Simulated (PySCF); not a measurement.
## Two runs on C3H5ClOSi

System: C3H5ClOSi.
Method of run A: TDDFT LDA/def2-SVPD, vertical, gas phase, core orbitals frozen in the response (PySCF 2.14.0).

The geometry comes from this level: PBE0-D3(BJ)/def2-SVP. Text and figures count atoms from 1; the logs count them from 0 in places.

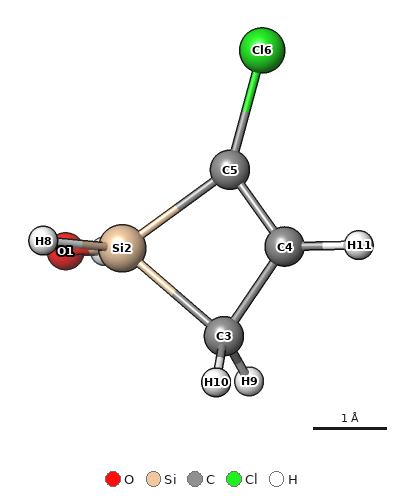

Fig. 1: The structure (ball-and-stick view, seen at a tilt; atoms are numbered from 1 in the order of the input). Bond lengths as drawn: C–C 1.35 to 1.52 Å, C–Cl 1.71 Å, C–H 1.10 Å, C–Si 1.87 to 1.91 Å, H–O 0.96 Å, H–Si 1.49 Å and O–Si 1.66 Å.

## The input, run A
```
{"job": {"kind": "uv", "xc": "LDA", "basis": "def2-SVPD", "ip": true}, "charge": 0, "multiplicity": 1}
O      2.309712     0.072144     0.552740
Si     0.954753    -0.154435    -0.378372
C     -0.581962    -1.047220     0.310108
C     -1.320788     0.233028    -0.028118
C     -0.402574     1.128543    -0.453356
Cl    -0.671545     2.747982    -0.948290
H      2.183446     0.457306     1.425124
H      1.485558    -0.640817    -1.677842
H     -0.567594    -1.273891     1.389268
H     -0.943000    -1.941464    -0.224284
H     -2.406130     0.385663     0.041641
```

The first line tells a small driver script what to run in PySCF; the rest is the geometry in Å.

Launched with:
```bash
OMP_NUM_THREADS=1 python <driver script> task.json out
```

Hardware: 1 CPU thread, shared host.

## Output (run A)
```
coarse grid: 10696 points
cycle   1  E = -937.3770993802  dE =  6.861e-01  |g| = 8.388e-01  |ddm| = 5.499e+00
cycle   2  E = -936.8130167368  dE =  5.641e-01  |g| = 1.831e+00  |ddm| = 2.703e+00
cycle   3  E = -937.5088761139  dE = -6.959e-01  |g| = 2.564e-01  |ddm| = 1.821e+00
cycle   4  E = -937.5231237472  dE = -1.425e-02  |g| = 1.057e-01  |ddm| = 5.174e-01
cycle   5  E = -937.5256308410  dE = -2.507e-03  |g| = 4.079e-02  |ddm| = 2.128e-01
cycle   6  E = -937.5260522173  dE = -4.214e-04  |g| = 1.208e-02  |ddm| = 7.007e-02
cycle   7  E = -937.5260799170  dE = -2.770e-05  |g| = 6.114e-03  |ddm| = 2.292e-02
cycle   8  E = -937.5260896611  dE = -9.744e-06  |g| = 1.862e-03  |ddm| = 1.070e-02
final grid: 95368 points
cycle   9  E = -937.6502998435  dE = -2.327e-05  |g| = 5.038e-03  |ddm| = 6.977e-02
cycle  10  E = -937.6502627044  dE =  3.714e-05  |g| = 1.269e-02  |ddm| = 2.215e-02
cycle  11  E = -937.6503059853  dE = -4.328e-05  |g| = 1.813e-03  |ddm| = 1.669e-02
cycle  12  E = -937.6503068004  dE = -8.151e-07  |g| = 3.578e-04  |ddm| = 2.765e-03
cycle  13  E = -937.6503068336  dE = -3.320e-08  |g| = 1.126e-04  |ddm| = 7.541e-04
cycle  14  E = -937.6503068366  dE = -3.055e-09  |g| = 4.038e-05  |ddm| = 2.285e-04
cycle  15  E = -937.6503068370  dE = -3.574e-10  |g| = 1.023e-05  |ddm| = 6.119e-05
converged SCF energy = -937.6503068370

Static polarisability (au): isotropic 80.799, principal 62.294 83.180 96.923

Singlet excitations
state   eV       nm        f      main configurations
  1   5.1609    240.2   0.00079   H-1->L 0.94
  2   5.4082    229.3   0.05463   H->L 0.73, H->L+1 0.16
  3   5.4451    227.7   0.00217   H-2->L 0.96
  4   6.1790    200.7   0.05170   H->L+1 0.77, H->L 0.11
  5   6.3476    195.3   0.00824   H->L+3 0.87
  6   6.4153    193.3   0.00038   H-1->L+1 0.65, H->L+2 0.33
  7   6.4360    192.6   0.00097   H->L+2 0.54, H-1->L+1 0.31
  8   6.5528    189.2   0.00278   H-3->L 0.92
  9   6.6982    185.1   0.00345   H->L+4 0.94
 10   6.7862    182.7   0.00193   H-2->L+1 0.87, H-1->L+3 0.10

Triplet excitations (Tamm-Dancoff, eV): 4.0707 4.8708 5.2848 5.8566
Vertical ionisation energy (delta-SCF) = 9.4352 eV
Vertical electron affinity (delta-SCF) = -0.4727 eV
```

For run B the input was changed thus:
```diff
-"xc": "LDA"
+"xc": "BHandHLYP"
```

How does run B compare with run A?

The total energies belong to different methods, so their difference says nothing on which is more stable or more accurate. The HOMO goes from −6.48 to −8.44 eV. The LUMO goes from −1.92 to 0.22 eV. The dipole moment goes from 2.09 to 2.22 D. The lowest excitation goes from 5.16 to 6.27 eV. The strongest computed line goes from 5.41 to 6.27 eV (the strongest in each run, whichever transition that is). The functional changes from LDA to BHandHLYP. Exact exchange removes part of the self-interaction error of semilocal functionals, which pushes filled and empty levels apart. The SCF takes 13 iterations against 15.

## Output (run B)
```
coarse grid: 10696 points
cycle   1  E = -941.6155556509  dE =  8.834e-01  |g| = 6.279e-01  |ddm| = 4.906e+00
cycle   2  E = -941.5940121751  dE =  2.154e-02  |g| = 7.425e-01  |ddm| = 1.518e+00
cycle   3  E = -941.6991902227  dE = -1.052e-01  |g| = 6.489e-02  |ddm| = 7.548e-01
cycle   4  E = -941.7001166876  dE = -9.265e-04  |g| = 2.420e-02  |ddm| = 1.304e-01
cycle   5  E = -941.7002659052  dE = -1.492e-04  |g| = 6.270e-03  |ddm| = 5.754e-02
cycle   6  E = -941.7002763089  dE = -1.040e-05  |g| = 1.971e-03  |ddm| = 1.293e-02
cycle   7  E = -941.7002772621  dE = -9.532e-07  |g| = 7.019e-04  |ddm| = 4.525e-03
final grid: 95368 points
cycle   8  E = -941.7802238607  dE = -1.034e-05  |g| = 2.422e-03  |ddm| = 3.985e-02
cycle   9  E = -941.7802237416  dE =  1.191e-07  |g| = 2.521e-03  |ddm| = 8.244e-03
cycle  10  E = -941.7802254539  dE = -1.712e-06  |g| = 2.624e-04  |ddm| = 4.085e-03
cycle  11  E = -941.7802254680  dE = -1.407e-08  |g| = 1.408e-04  |ddm| = 5.433e-04
cycle  12  E = -941.7802254729  dE = -4.973e-09  |g| = 2.334e-05  |ddm| = 2.496e-04
cycle  13  E = -941.7802254731  dE = -1.546e-10  |g| = 7.937e-06  |ddm| = 6.163e-05
converged SCF energy = -941.7802254731

Static polarisability (au): isotropic 74.384, principal 58.116 76.288 88.749

Singlet excitations
state   eV       nm        f      main configurations
  1   6.2739    197.6   0.13109   H->L 0.85
  2   6.4386    192.6   0.01158   H-1->L 0.70, H-1->L+1 0.16
  3   6.9436    178.6   0.00403   H-2->L 0.84
  4   7.1017    174.6   0.00057   H->L+2 0.40, H->L+4 0.33, H->L+3 0.08
  5   7.1884    172.5   0.02489   H->L+1 0.75, H->L+3 0.09
  6   7.5365    164.5   0.00422   H->L+2 0.51, H->L+4 0.25, H->L+3 0.12
  7   7.6263    162.6   0.02342   H->L+3 0.60, H->L+4 0.21, H->L+1 0.10
  8   7.8875    157.2   0.00589   H-1->L+1 0.53, H-1->L+2 0.11, H-1->L 0.10
  9   7.9930    155.1   0.05113   H-1->L+4 0.35, H-1->L+3 0.18
 10   8.2461    150.4   0.00491   H-2->L+1 0.35, H-3->L 0.24

Triplet excitations (Tamm-Dancoff, eV): 3.9208 5.9255 6.6525 6.6980
Vertical ionisation energy (delta-SCF) = 9.4208 eV
```

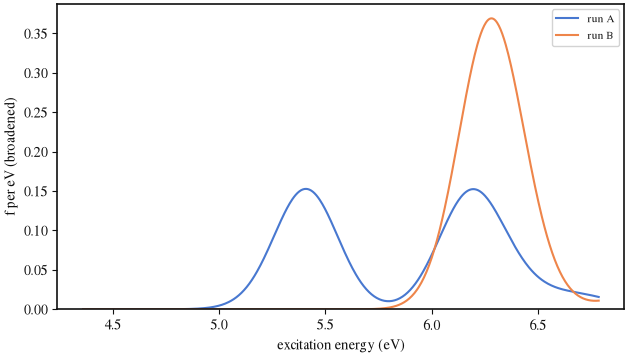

Fig. 2: Absorption of the two runs from their computed states, each broadened by a Gaussian of 0.35 eV full width; the range ends where the shorter list of states ends.

## The two runs side by side

| quantity | run A | run B |
| --- | --- | --- |
| outcome | converged | converged |
| total energy (hartree) | −937.650307 | −941.780225 |
| HOMO (eV) | −6.48 | −8.44 |
| LUMO (eV) | −1.92 | 0.22 |
| dipole moment (D) | 2.09 | 2.22 |
| lowest excitation (eV) | 5.16 | 6.27 |
| SCF iterations | 15 | 13 |
| strongest computed line (eV) | 5.41 | 6.27 |
| basis functions | 174 | 174 |
| wall time (shared host) | 98 s | 84 s |

Hardware used for the timed runs behind this: one thread of Arm Neoverse V1. The machines were shared with other jobs.
